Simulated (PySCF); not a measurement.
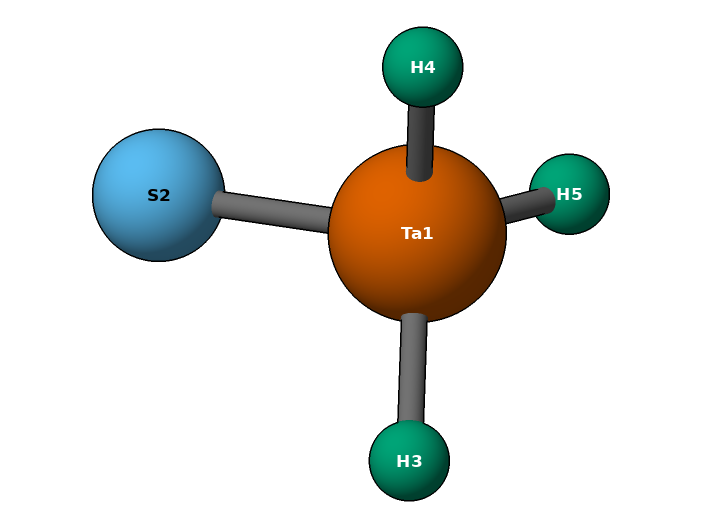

The questions are on atomic polar tensor charges. The species is neutral and a spin singlet. The geometry was computed by an optimisation with PBE0/def2-TZVP with core potentials. Method: RKS-based PBE0, Ta def2-TZVP with ECP60, S def2-TZVP, H def2-TZVP; scalar-relativistic core potentials; density fitting (PySCF 2.14.0).

Give the atomic polar tensor charges atom by atom.

```
atom  value (e)
 Ta1       1.29
  S2      −0.47
  H3      −0.27
  H4      −0.27
  H5      −0.27
```

The search tried a few shapes and spins; others may lie lower.

The PySCF run behind this (5 atoms in its input) took 43 s (wall time) on 4 threads (processor not recorded).
